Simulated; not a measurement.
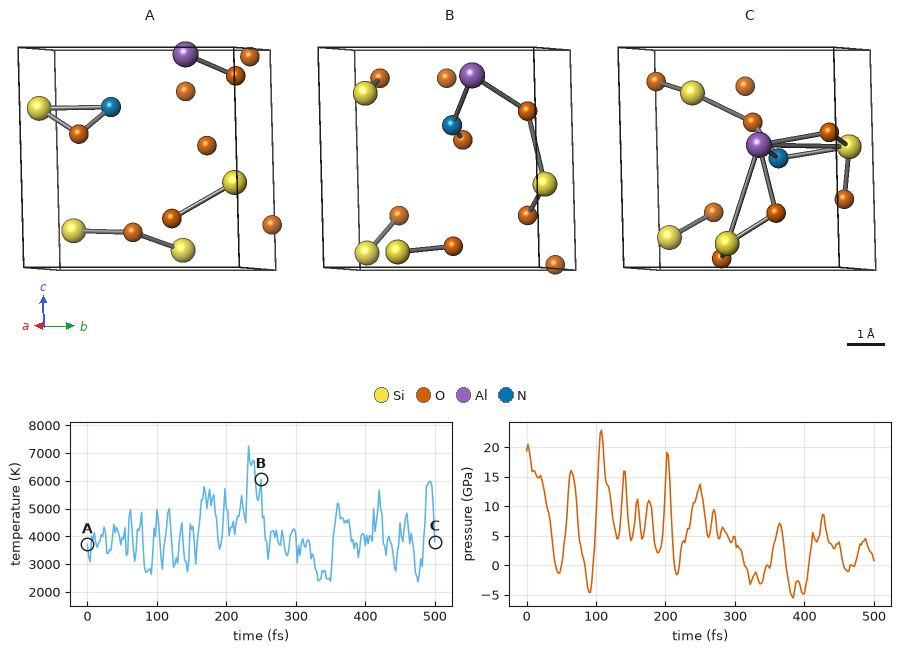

Molecular dynamics of an amorphous cell of composition AlSi₄NO₈ (14 atoms in the cell), 500 fs long. Frames (A at 0 fs, B at 250 fs, C at 500 fs) and the history of the run. The picture is a ball-and-stick view of the simulation cell, seen from a free direction. Atoms that leave the cell re-enter on the other side. Bonds to atoms that aren't drawn are left out.

The calculation used DFT PBE, scalar-relativistic, plane waves, PAW. Run with plane-wave cutoff 420 eV; k-point mesh 1 × 1 × 1; Fermi-Dirac smearing 0.345 eV; set temperature 4000 K; time step 2 fs.

### Describe the run.

Root-mean-square distances from the starting positions over the second half, with the common drift of all atoms taken out: O 2.12 Å, N 2.09 Å, Al 1.77 Å, Si 1.34 Å. Against the typical shortest distance between atoms in the first frame, about 1.6 Å these are large excursions, but over 500 fs one can't yet tell strong vibration from the start of diffusion. 12 of the 14 free atoms end more than three quarters of that spacing from the start. Bond changes: one N–Si bond breaks at about 36 fs; 7 O–Si bonds break between 58 fs and 454 fs; 3 Si–Si bonds form between 92 fs and 486 fs; 7 O–Si bonds form between 92 fs and 490 fs; 4 Si–Si bonds break between 260 fs and 500 fs. Over the second half the temperature averages 3899 K (spread ±821 K). The potential energy still changes at the end, so equilibrium isn't shown. The potential energy in the second half lies on average 308 meV per atom below the first frame. The first frame is far from relaxed (forces up to 17.6 eV/Å), so much of the motion is the structure settling. The mean pressure there is 2.3 GPa.

Limits of the set-up: the periodic images lie only 5.8 Å apart, so the values are limited by the cell's size.

Time and hardware: the PBE dynamics run behind this (14 atoms in its input) needed 2.7 min (wall time) on 2 threads of Arm Neoverse V2, with a peak memory of 0.37 GiB. Launch command: `dft run input.yaml --threads 2 --pin off --max-ram 5120MiB --backend cpu --events-out ev --progress --plain --runs-dir out`. The host was shared, so the time is rough. The program was a development build.
